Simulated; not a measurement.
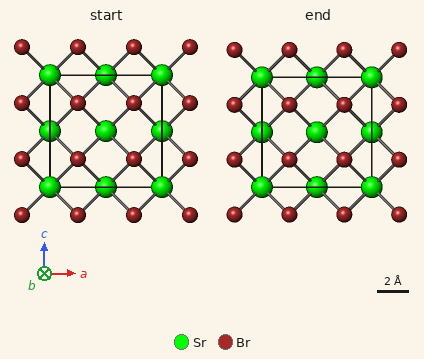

The structure of crystalline SrBr₂ (built on the fluorite type) before (left) and after (right) a relaxation, at one scale.

The picture is a ball-and-stick view of the conventional cell (4 times the calculation's cell), seen along the b axis. Lengths and directions refer to the drawn axes.

Theory: DFT, PBEsol, plane waves, PAW. (plane-wave cutoff 420 eV; k-point mesh 6 × 6 × 6; occupations fermi dirac; smearing width 0.02 eV; no spin polarisation; cell and atoms relaxed; force threshold 0.005 eV/Å)

Describe what moved and what it gained.

Answer. The atoms keep their places relative to the cell (all moves are under 0.005 Å). The drawn cell changes as follows: a = b = c 7.448 → 7.300 Å (−2.0 %); the volume changes by −5.8 %. Among the contacts that change: Br–Sr 3.225 → 3.161 Å. The space group stays Fm-3m (No. 225). After 2 accepted moves (3 points after the start) the energy has fallen by 10.5 meV per atom. All forces vanish by symmetry, so only the cell relaxes. The pressure goes from −1.63 to 0.04 GPa. The SCF was repeated once at an unchanged geometry on a basis and grid sized afresh for the cell, which shifted the energy by 0.2 meV per atom at most. The run took roughly 5 core-seconds on a shared host.
